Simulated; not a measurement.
# Single-point calculation of TaCl5 (charge +1)

- system: TaCl5, charge +1, multiplicity 2
- method: SVWN5/def2-SVP, UKS, core potentials def2-SVP

The geometry was optimised with B3LYP/def2-SVP.

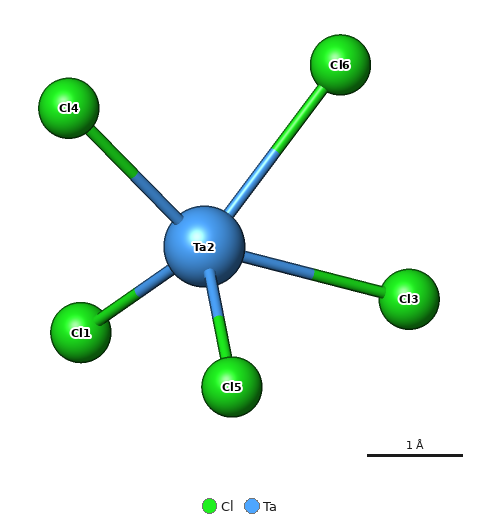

Figure 1. The structure as given in the input (ball-and-stick view, seen at a tilt; atoms are numbered from 1 in the order of the input). Sticks mark near contacts. Bond lengths as drawn: Cl–Ta 2.24 to 2.48 Å.

### Input
```yaml
crystal:
  periodic: [false, false, false]
  atoms:
    - symbol: Cl
      position_ang: [-0.666955, -1.867646, 1.220165]
    - symbol: Ta
      position_ang: [0.089432, -0.024601, 0.200463]
    - symbol: Cl
      position_ang: [-0.170074, -0.892288, -2.111482]
    - symbol: Cl
      position_ang: [-0.245754, 1.542105, 1.795554]
    - symbol: Cl
      position_ang: [2.329089, -0.079768, 0.133891]
    - symbol: Cl
      position_ang: [-1.335738, 1.322188, -1.238580]
basis:
  gaussian:
    orbitals: def2-SVP
total_charge: 1
magnetization:
  spin_polarized: true
  initial_magnetization: 1
hamiltonian:
  xc: {name: SVWN5}
```

Machine: 8 threads of Arm Neoverse V1, 24 GiB of memory available, shared host.

Command:
```bash
dft run job.yaml --threads 8 --pin off --max-ram 17400MiB --events-out events.jsonl --progress --plain --runs-dir runs
```

### Output
```
Functional definition: SVWN5
  name "SVWN5"
  exchange = slater_x
  correlation = vwn5_c
1279 factors; their error is unknown
mean field evaluation 1: about -63938.3700 eV, gradient 1.7e1 eV
mean field evaluation 2: about -63938.0472 eV, gradient 1.9e1 eV
mean field evaluation 4: about -63939.6797 eV, gradient 2.7e0 eV
mean field evaluation 8: about -63939.7232 eV, gradient 1.8e-1 eV
mean field evaluation 16: about -63939.6410 eV, gradient 2.2e-4 eV
mean field evaluation 32: about -63938.7682 eV, gradient 2.6e0 eV
mean field -63939.64097503 eV, -2349.7384659872 hartree, gradient 2.5e-5 eV, S^2 0.751809; 4 other end points of the search recorded, 0 dependent functions left out
reference -63939.64102813 eV, -2349.7384679386 hartree; 49, 48 occupied and 73, 74 virtual orbitals, 1279 factors
Total energy: -63939.64102813 eV, -2349.7384679386 hartree
```

### Summary

| quantity | value |
| --- | --- |
| outcome | converged |
| total energy | −2349.738468 hartree |
| basis functions | 122 |
| ⟨S²⟩ | 0.752 |
| SCF solution under orbital rotations | stable |
| wall time | 1.6 s (CPU time 10 s) |
| peak memory | 0.27 GiB |
